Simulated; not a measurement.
# What other settings do to the phonons of CsI (model cell, started as zinc blende)

Aim: a phonon run on CsI (model cell, started as zinc blende) at the usual settings, then tests of other inputs against it.

Program: an electronic-structure code. Level of theory: DFT PBEsol, scalar-relativistic, plane waves, norm-conserving pseudopotentials. Results are calculated unless marked as measured.

The structure was built from a prototype and need not be the compound's stable phase.

**1. The structure**

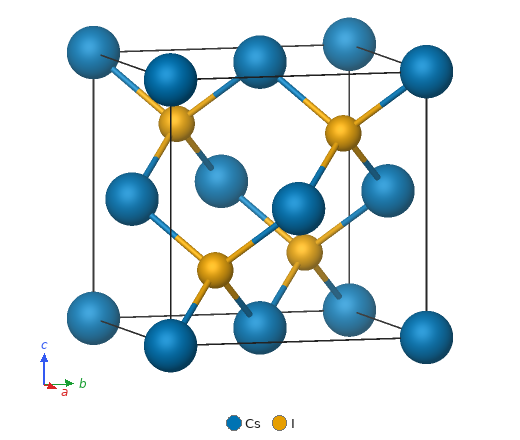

The starting structure, seen slightly off an axis (caesium blue, iodine orange). This picture shows the conventional cell, with its axes. Bonds to atoms that aren't drawn are left out. Some periodic images of atoms are drawn too.

**2. Zone-centre response**

The cell comes from relaxations at this level that are not shown. The zone centre comes first: it holds the modes that light can see, as far as symmetry allows. The response to a homogeneous field gives the Born charges and the dielectric tensor, and its change with displacement the Raman tensors.

input.yaml

```yaml
crystal:
  lattice:
    - [0.0, 4.2759756431, 4.2759756431]
    - [4.2759756431, 0.0, 4.2759756431]
    - [4.2759756431, 4.2759756431, 0.0]
  atoms:
    - { symbol: Cs, position: [0.0, 0.0, 0.0] }
    - { symbol: I, position: [0.25, 0.25, 0.25] }
kpoints:
  mp_grid: { grid: [4, 4, 4] }
hamiltonian:
  xc: pbesol
  pseudopotentials: { kind: nc }
scf:
  occupations: { method: fixed }
output:
  eigenvalues: true
phonons:
  method: dfpt
  dielectric: true
  rigid_motions: translations
  raman: true
```

Started as:

```
$ dft run input.yaml --threads 4 --pin off --max-ram 7168MiB --backend cpu --events-out ev --progress --plain --runs-dir out
```

Numbers of over 12 decimals in the logs are rounded to 6 here.

Output:

```text
Engine: dft, x86_64-unknown-linux-gnu
Pseudopotentials: kind: nc
Pseudopotential: Cs, nc, valence charge 9, recommended cutoff 680.284656 eV (normal), Cs.nc.paw (PseudoDojo's, or run here from an input of PseudoDojo's: the run reads no file of this project's for it)
Pseudopotential: I, nc, valence charge 7, recommended cutoff 952.398519 eV (normal), I.nc.paw (PseudoDojo's, or run here from an input of PseudoDojo's: the run reads no file of this project's for it)
Functional definition: PBEsol
  exchange = pbesol_x
  correlation = pbesol_c
Crystal: 2 atoms, lattice volume = 156.364 Å³
Basis set: ecut = 952.398519 eV, 10417 PW (Γ), exchange–correlation on 128×128×128 points (8 copies of the dense FFT grid, shifted against one another)
Bands: 12, of which v1, the nominal top of the filled ones, is band 8 counted from 1 (7 counted from 0)
Symmetry: 24 space group operations
k-points: 18 of 64 (irreducible under 4 space group operations, time reversal used)
Non-local potential: Cs, projectors of the file, l = 0: 2, l = 1: 2, l = 2: 2, l = 3: 2
Non-local potential: I, projectors of the file, l = 0: 2, l = 1: 2, l = 2: 2, l = 3: 2
Initial density: superposition of atomic densities (chi_scale 0.1, normalization cell, long waves kept (reshape's long-wave potential 0.00 eV rms))
Initial wavefunctions: pseudopotential atomic-orbital guess
Functional: x = pbesol(κ = 0.804, μ = 0.123457), c = pbesol(β = 0.046)
SCF iter   1: F=—  HF=-991.560698 eV  |F-HF|=—  |Δ(HF+E_count)|=         —  Δρ=1.41e-2  dr2=8.19e-1  ethr=3.10e-3  ⟨swp⟩=5.3  Hψ=1281  notcnv=0  defer=8
preconditioner: auto → none  [insulator: Δε(μ)=3.116 eV  Ē_g=10.368 eV  n_scr=14 (ndim 8)  ℏωp=11.1 eV  f_vac=0.027  ε∞_Penn≈2.1]
SCF iter   2: F=—  HF=-991.243696 eV  |F-HF|=—  |Δ(HF+E_count)|=   3.17e-1  Δρ=3.41e-3  dr2=6.16e-2  ethr=3.10e-3  ⟨swp⟩=3.1  Hψ=566  notcnv=0  defer=20
SCF iter   3: F=—  HF=-991.253218 eV  |F-HF|=—  |Δ(HF+E_count)|=   9.52e-3  Δρ=1.55e-3  dr2=7.02e-3  ethr=3.85e-4  ⟨swp⟩=2.2  Hψ=384  notcnv=0  defer=30
SCF iter   4: F=—  HF=-991.260942 eV  |F-HF|=—  |Δ(HF+E_count)|=   7.72e-3  Δρ=3.49e-4  dr2=4.04e-4  ethr=4.39e-5  ⟨swp⟩=4.0  Hψ=375  notcnv=0  defer=33
SCF iter   5: F=—  HF=-991.261513 eV  |F-HF|=—  |Δ(HF+E_count)|=   5.71e-4  Δρ=5.11e-5  dr2=3.42e-6  ethr=2.52e-6  ⟨swp⟩=3.7  Hψ=440  notcnv=0  defer=35
SCF iter   6: F=—  HF=-991.261517 eV  |F-HF|=—  |Δ(HF+E_count)|=   3.47e-6  Δρ=3.90e-6  dr2=2.22e-8  ethr=2.14e-8  ⟨swp⟩=2.1  Hψ=396  notcnv=0  defer=34
SCF iter   7: F=—  HF=-991.261465 eV  |F-HF|=—  |Δ(HF+E_count)|=   5.18e-5  Δρ=5.83e-7  dr2=3.11e-10  ethr=1.39e-10  ⟨swp⟩=2.9  Hψ=405  notcnv=0  defer=25
SCF iter   8: F=-991.261465 eV  HF=-991.261465 eV  |F-HF|=2.94e-11  |Δ(HF+E_count)|=   1.90e-9  Δρ=7.87e-8  dr2=9.23e-12  ethr=1.00e-12  ⟨swp⟩=14.8  Hψ=2184  notcnv=0
SCF 1 converged in 8 iterations: F = -991.261465 eV  dr2 = 9.23e-12
NSCF: frozen V_eff on 1 k-points
DFPT response loops at Γ: preconditioner auto → none (the input reference at scf.mixing.eps_inf says where Resta's filter doesn't serve); β = 0.50; Broyden in place of MSR1
── the response to a field inside a basis, on 4×4×4 k-points: an SCF that follows is theirs, and a resumed run solves both again ──
Bands: 9, of which v1, the nominal top of the filled ones, is band 8 counted from 1 (7 counted from 0)
k-points: 10 of 64 (irreducible under 6 space group operations, time reversal used)
Initial density: handed on by an earlier stage of this run
Initial wavefunctions: pseudopotential atomic-orbital guess (no wavefunctions were taken with the density)
Eigensolver: Dense (10 Hₖ)
SCF iter   1: F=—  HF=-991.259821 eV  |F-HF|=—  |Δ(HF+E_count)|=         —  Δρ=2.90e-5  dr2=1.68e-7  ethr=1.00e-1
preconditioner: auto → none  [insulator: Δε(μ)=4.051 eV  Ē_g=9.516 eV  n_scr=14 (ndim 8)  ℏωp=11.1 eV  f_vac=0.292  ε∞_Penn≈2.4]
SCF iter   2: F=—  HF=-991.259822 eV  |F-HF|=—  |Δ(HF+E_count)|=   5.82e-7  Δρ=1.46e-5  dr2=4.24e-8  ethr=1.05e-9
SCF iter   3: F=—  HF=-991.259822 eV  |F-HF|=—  |Δ(HF+E_count)|=   2.07e-7  Δρ=2.77e-7  dr2=2.03e-10  ethr=2.65e-10
SCF iter   4: F=-991.259822 eV  HF=-991.259822 eV  |F-HF|=1.24e-11  |Δ(HF+E_count)|=  1.61e-11  Δρ=9.87e-8  dr2=1.40e-11  ethr=1.27e-12
SCF 1 converged in 4 iterations: F = -991.259822 eV  dr2 = 1.40e-11
DFPT response loops at Γ: mixed as the last ones told, above
DFPT response loops at Γ: mixed as the last ones told, above
SCF converged after 8 iterations
Free energy (F): -991.261465 eV
Harris-Foulkes:  -991.261465 eV  (|F-HF|=2.94e-11)
Internal energy: -991.261465 eV  (E = F + TS)
E sigma→0 (E₀):  -991.261465 eV
Fermi energy:    -0.587808 eV
--- Per-component energies (eV) ---
  E_band       = -111.185554
  E_kinetic    = 227.029707
  E_local      = -694.083303  (includes V_loc(G=0)·N_el)
  E_nonlocal   = 144.539549
  E_hartree    = 212.539847
  E_xc         = -294.424282
  E_vxc        = -213.751147  (∫ρ·V_xc dr)
  E_ewald      = -586.862984
  E_smearing   = -0.000000  (= −TS)
  E_closure    = -0.000000  (closes the sum)
  Σ components = -991.261465   (vs F -991.261465, Δ=0.00e0)
--- Band table (eV; the first three rows and the last of 18) ---
  k-point 0: bands = [... 4 lower, -7.3809, -0.7595, -0.7595, -0.7595, 3.2517, 5.8050, 5.8050, 6.8651]
  k-point 1: bands = [... 4 lower, -7.3508, -0.8239, -0.7203, -0.7203, 3.9443, 5.6072, 5.6072, 6.4194]
  k-point 2: bands = [... 4 lower, -7.3228, -0.8523, -0.6823, -0.6823, 4.9844, 5.1189, 5.7467, 5.7467]
  k-point 17: bands = [... 4 lower, -7.2525, -0.8756, -0.7168, -0.5878, 4.5578, 4.9952, 6.3718, 6.5602]
--- Phonons (Γ-DFPT): 2 representative perturbations + reference, on 18 of 64 k-points (Σ response iterations 6) ---
  k mesh reduced under 4 symmetry operations, with k and −k counted as one. Each operation leaves every solved perturbation unchanged. A smaller set is not considered because the run solves the response to a homogeneous field
  ASR residual: 7.765e-5 → 0.000e0 eV/Å²; symmetrization residual: 1.265e-5 eV/Å²
  ASR residual per site (eV/Å²): 3.08e-5 7.77e-5
  Γ frequencies (cm⁻¹): 0.00 0.00 0.00 65.89 65.89 65.89
  ε∞ (high-frequency dielectric tensor):
        2.199415    -0.000000     0.000000
       -0.000000     2.199415     0.000000
        0.000000     0.000000     2.199415
  ε⁰ (static dielectric tensor: ions relaxed, cell fixed):
        3.543220    -0.000000    -0.000000
       -0.000000     3.543220     0.000000
       -0.000000     0.000000     3.543220
  ε⁰ − ε∞ (ionic part):
        1.343805    -0.000000    -0.000000
       -0.000000     1.343805     0.000000
       -0.000000     0.000000     1.343805
  softest optical mode at Γ: 65.89 cm⁻¹; the repairs (sum rule, projections) moved no ω² at Γ by more than (0.57 cm⁻¹)²
  Born effective charges Z* (e; rows j = field, columns β = displacement):
    site 0:
         1.09706    0.00000   -0.00000
        -0.00000    1.09706    0.00000
         0.00000    0.00000    1.09706
    site 1:
        -1.09706   -0.00000    0.00000
         0.00000   -1.09706   -0.00000
        -0.00000   -0.00000   -1.09706
  Z* charge neutrality: 5.090e-4 e pre-enforcement
  solved inside a basis spanned on kpoints, on 4×4×4 k-points: ε∞ is read to err by 4.0e-3, Z* by 9.8e-3 e (field_mesh: kpoints solves on kpoints); Z* is corrected for what the basis lacks
  Raman tensors (in the event stream and the table raman_tensors.tsv): an entry may err by 2.9e-3 Å², one of the second-order susceptibility by 6.5e-3 pm/V (basis, points and sum rule); their sum over the sites missed zero by 9.216e-5 Å² ahead of its enforcement
  optical modes at Γ without the LO–TO term, one row a degenerate level:
      ω (cm⁻¹)  modes    IR ((D/Å)²/amu)  static Raman (Å⁴/amu)  depolarisation
         65.89      3             1.2832                 9.3107           0.750
  optical modes at Γ + LO–TO along q̂ = [1.0000, 0.0000, 0.0000]:
      ω (cm⁻¹)  modes    IR ((D/Å)²/amu)  static Raman (Å⁴/amu)  depolarisation
         65.89      2             0.8554                 6.2071           0.750
         83.63      1             0.4277                 1.4062           0.750
  optical modes at Γ + LO–TO along q̂ = [0.0000, 1.0000, 0.0000]:
      ω (cm⁻¹)  modes    IR ((D/Å)²/amu)  static Raman (Å⁴/amu)  depolarisation
         65.89      2             0.8554                 6.2071           0.750
         83.63      1             0.4277                 1.4062           0.750
  optical modes at Γ + LO–TO along q̂ = [0.0000, 0.0000, 1.0000]:
      ω (cm⁻¹)  modes    IR ((D/Å)²/amu)  static Raman (Å⁴/amu)  depolarisation
         65.89      2             0.8554                 6.2071           0.750
         83.63      1             0.4277                 1.4062           0.750
```

The job ended after 1.8 min (4 threads of Intel Xeon Platinum 8488C (Sapphire Rapids), shared host; peak memory 1.8 GiB).

Numbers from this step:

| Item | Value |
| --- | --- |
| gap on the k-mesh | 3.839 eV |
| volume per atom | 78.18 Å³ |
| sum-rule residual before enforcement | 7.77e-5 eV/Å² |
| miss of the charge sum rule | 5.09e-4 e |
| estimated error of the dielectric tensor | 0.004030 |
| estimated error of the Born charges | 0.009777 e |
| point group | -43m |
| highest optical mode at the zone centre (no LO-TO term) | 65.89 cm⁻¹ |
| lowest optical zone-centre mode | 65.89 cm⁻¹ |
| mean high-frequency dielectric constant | 2.199 |
| largest Born charge (third of the trace) | 1.097 e |
| mean static dielectric constant | 3.543 |
| top of the zone-centre spectrum with the field | 83.63 cm⁻¹ |

Without the LO-TO term. Patterns of degenerate modes are one choice out of their space. The modes at Γ (shares of kinetic energy by element, %):

```tsv
mode	frequency (cm⁻¹)	symmetry	Cs %	I %
1	0.0	acoustic	51	49
2	0.0	acoustic	51	49
3	0.0	acoustic	51	49
4	65.9	T2	49	51
5	65.9	T2	49	51
6	65.9	T2	49	51
```

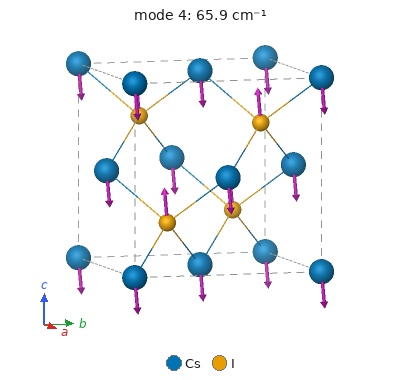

Displacement patterns of mode 4 at Γ; arrows are exaggerated. Bonds to atoms that aren't drawn are left out. Some periodic images of atoms are drawn too.

Before it was imposed, the acoustic sum rule was missed by 7.8e-5 eV/Å² and the charge sum rule by 5.1e-4 e. Small misses are needed for a sound result but don't prove that mesh and cutoff are converged. The lowest optical mode is real, 65.9 cm⁻¹.

**3. Response at finite wavevector**

Stability and thermal properties need the whole zone. Linear response on a 2×2×2 q mesh gives force constants as far as a supercell of that size would, and the tensors from the zone-centre run are typed in so that the long-range dipole term is interpolated apart.

input.yaml, the sections that differ from step 2:

```yaml
phonons:
  method: dfpt
  qmesh: [2, 2, 2]
  temperatures: { t_max: 1000, t_step: 50 }
  qpath:
    path:
      - [[0.0, 0.0, 0.0], [-0.5, -0.5, 0.0], [-0.375, -0.375, 0.25]]
      - [[-0.375, 0.0, 0.375], [0.0, 0.0, 0.0], [0.0, 0.0, 0.5], [-0.5, -0.25, 0.25], [-0.5, -0.5, 0.0]]
    npoints: 10
  non_analytic_term:
    high_frequency_dielectric_tensor: [[2.1994, 0.0, 0.0], [0.0, 2.1994, 0.0], [0.0, 0.0, 2.1994]]
    born_effective_charges:
      - { species: Cs, tensor: [[1.0971, 0.0, 0.0], [0.0, 1.0971, 0.0], [0.0, 0.0, 1.0971]] }
      - { species: I, tensor: [[-1.0971, 0.0, 0.0], [0.0, -1.0971, 0.0], [0.0, 0.0, -1.0971]] }
    source: "zone-centre run at this cell"
# crystal, kpoints, hamiltonian, scf, output: as in step 2
```

Output:

```text
Warning: phonons: the dynamical matrix that this run interpolates holds no multipole term above the dipole-dipole one, and a site of this crystal is no centre of inversion, so its interpolated transverse optical and acoustic branches and sound speeds can stay off near Gamma, and the density of states and the thermodynamics with them. What a run solves at a wave vector of phonons.qpoints, Gamma apart, where the deck admits one, is free of this, and under fd what a larger phonons.supercell samples
[...]
Crystal: 2 atoms, lattice volume = 156.364 Å³
Basis set: ecut = 952.398519 eV, 10417 PW (Γ), exchange–correlation on 128×128×128 points (8 copies of the dense FFT grid, shifted against one another)
Bands: 12, of which v1, the nominal top of the filled ones, is band 8 counted from 1 (7 counted from 0)
Symmetry: 24 space group operations
k-points: 8 of 64 (time reversal used)
[...]
SCF iter   1: F=—  HF=-991.560776 eV  |F-HF|=—  |Δ(HF+E_count)|=         —  Δρ=1.41e-2  dr2=8.19e-1  ethr=3.10e-3  ⟨swp⟩=5.4  Hψ=570  notcnv=0  defer=3
[...]
SCF iter   8: F=-991.261465 eV  HF=-991.261465 eV  |F-HF|=3.14e-11  |Δ(HF+E_count)|=   1.95e-9  Δρ=7.71e-8  dr2=8.64e-12  ethr=1.00e-12  ⟨swp⟩=14.8  Hψ=995  notcnv=0
SCF 1 converged in 8 iterations: F = -991.261465 eV  dr2 = 8.64e-12
NSCF: frozen V_eff on 8 k-points
[...]
DFPT response loops at q = (0, 0, 0) (fractional): preconditioner auto → none (the input reference at scf.mixing.eps_inf says where Resta's filter doesn't serve); β = 0.50; Broyden in place of MSR1
[...]
SCF converged after 8 iterations
Free energy (F): -991.261465 eV
[...]
Internal energy: -991.261465 eV  (E = F + TS)
E sigma→0 (E₀):  -991.261465 eV
Fermi energy:    -0.587808 eV
[...]
--- Band table (eV; the first three rows and the last of 8) ---
  k-point 0: bands = [... 4 lower, -7.3809, -0.7595, -0.7595, -0.7595, 3.2517, 5.8050, 5.8050, 6.8651]
  k-point 1: bands = [... 4 lower, -7.3508, -0.8239, -0.7203, -0.7203, 3.9443, 5.6072, 5.6072, 6.4194]
  k-point 2: bands = [... 4 lower, -7.3228, -0.8523, -0.6823, -0.6823, 4.9844, 5.1189, 5.7467, 5.7467]
  k-point 7: bands = [... 4 lower, -7.2525, -0.8756, -0.7168, -0.5878, 4.5578, 4.9952, 6.3718, 6.5602]
--- Phonons (Γ-DFPT): 2 representative perturbations + reference (Σ response iterations 4) ---
  ASR residual: 4.778e-5 → 0.000e0 eV/Å²; symmetrization residual: 3.821e-6 eV/Å²
  ASR residual per site (eV/Å²): 3.70e-6 4.78e-5
  Γ frequencies (cm⁻¹): 0.00 0.00 0.00 65.89 65.89 65.89
--- Phonons (arbitrary-q DFPT): 3 irreducible q on the 2×2×2 mesh ---
  q = [0.0000, 0.0000, 0.0000] (star 1, of the zone-centre solve; hermiticity 7.37e-6, symmetrization 5.36e-15): -0.00 0.00 0.00 65.89 65.89 65.89
  q = [0.0000, 0.0000, -0.5000] (star 4, 2 solved perturbations on 24 of 64 k-point pairs; hermiticity 3.05e-6, symmetrization 3.64e-13, the responses' own estimated error 2.7e-4 eV/Å²): 8.88 8.88 50.65 63.55 65.48 65.48
  q = [0.0000, -0.5000, -0.5000] (star 3, 4 solved perturbations in 62 linear systems a pass and spin channel, the states on 18 of 64 k-point pairs; hermiticity 6.50e-8, symmetrization 1.04e-12, the responses' own estimated error 2.8e-4 eV/Å²): 17.05 17.05 56.53 58.22 64.92 64.92
  sum rule: each row above includes the acoustic sum rule's correction from the zone centre's row sums; it moved no ω² by more than (0.32 cm⁻¹)²
  mesh force constants: q→R imaginary residual 1.70e-17; ASR residual 4.778e-5 → 0.000e0 eV/Å²; symmetrization residual 4.441e-16 eV/Å²
  interpolated dispersion: 63 rows × 6 modes
  density of states and harmonic sums: on the 14×14×14 q-mesh, interpolated from the force constants of a 2×2×2 supercell (with the dipole–dipole term of supplied tensors)
  largest difference from the sums on the solved wave vectors: F 9.13e-2 eV, S 1.24e-4 and C_V 3.22e-5 eV/K
  zero-point energy: 0.016844 eV/cell   skipped modes (ω ≤ 0): 3   left out of the sums: 1.82e-4 of the cell's modes: C_V's classical limit lies that fraction below 3 k_B per atom; for a crystal, a wire or a layer, F and S can be off by more, and a phonons.interpolated_qmesh denser along its periods is the remedy for the sampling
```

Wall time 32 s (4 threads); peak memory 1.4 GiB; 1.7 min of CPU time.

Numbers from this step:

- sum-rule residual before enforcement: 4.78e-5 eV/Å²
- lowest frequency on the path: 0 cm⁻¹
- highest frequency on the path or at a solved wavevector: 83.6 cm⁻¹
- mean frequency: 45.3 cm⁻¹
- Debye temperature (second moment): 94 K
- logarithmic mean frequency: 37 cm⁻¹
- lowest mode on the q mesh (acoustic modes at Γ apart): 8.88 cm⁻¹
- zero-point energy per atom: 8.42 meV
- heat capacity at 300 K: 24.82 J/(mol atoms K)
- vibrational entropy at 300 K: 68.15 J/(mol atoms K)

Frequencies (cm⁻¹) solved at each irreducible wavevector; negative means imaginary. Frequencies by wavevector, by row:

```tsv
q in reciprocal lattice units	star	mode 1	mode 2	mode 3	mode 4	mode 5	mode 6
0 0 0	1	0	0	0	65.9	65.9	65.9
0 0 -0.5	4	8.9	8.9	50.6	63.5	65.5	65.5
0 -0.5 -0.5	3	17.1	17.1	56.5	58.2	64.9	64.9
```

Symmetry leaves 3 wavevectors to solve. The lowest mode among them, the acoustic zeros apart, lies at q = (0, 0, -0.5) and is real, 8.9 cm⁻¹.

**4. Test: Raman on, field off**

The change under test: Raman on, field off. Against the base run the input also has no q mesh and a cap on SCF iterations.

input.yaml, the sections that differ from step 3:

```yaml
scf:
  occupations: { method: fixed }
  max_iter: 60
phonons:
  method: dfpt
  dielectric: false
  raman: true
# crystal, kpoints, hamiltonian, output: as in step 3
```

Output:

```text
Error: invalid value for `phonons.raman`: set without dielectric: true under method: dfpt — Raman tensors are formed of the response to a field; remove raman, or set dielectric: true
```

Run time: 0.03 s. Hardware: 4 threads; peak memory 0.042 GiB.

The program refused the input before any cycle.

The program's message: “Error: invalid value for `phonons.raman`: set without dielectric: true under method: dfpt — Raman tensors are formed of the response to a field; remove raman, or set dielectric: true”

The fault put into the input: Raman tensors without the field response.

(Part 1 of 2 ends here.)

[Logs are printed without paths, hosts, clocks, repeated set-up lines and the standing remarks that a program may print on its own settings, such as how far it seeks lower states.]

[Hosts, paths, dates, database ids (printed as entryN), source tags and the programs' standing remarks are cut or masked in the printed files.]
